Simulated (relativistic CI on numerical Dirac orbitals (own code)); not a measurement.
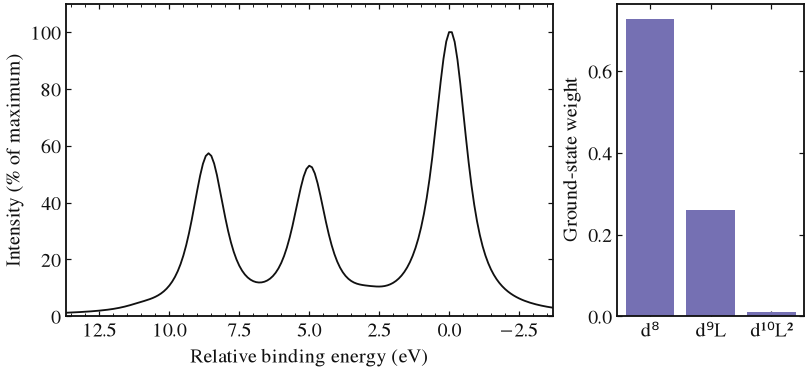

1s photoemission of nominal Cu³⁺ (d⁸) with Δ = 2.5, U_dd = 7.2, U_pd = 8.9, 10Dq = −0.45 (ligand 0), V(eg) = 1.35, V(t2g) = −2.29 eV, final-state hopping scaled by 0.8. Charge-transfer multiplet model of a cubic metal–ligand cluster, up to 2 ligand holes (L), atomic integrals computed for Dirac–Coulomb–Breit ions and scaled by 0.8, 300 K, Voigt broadening (Lorentzian 1.1 eV, Gaussian 0.6 eV). Energies are counted from the highest peak in the lower part of the range.

> Describe the spectrum and the ground state.

The main maxima lie at 0.0 eV (100), 5.0 eV (53) and 8.6 eV (57), heights in % of the largest. The ground state is 73 % d⁸, 26 % d⁹L and 1 % d¹⁰L², with 8.28 d electrons and S = 1.00.
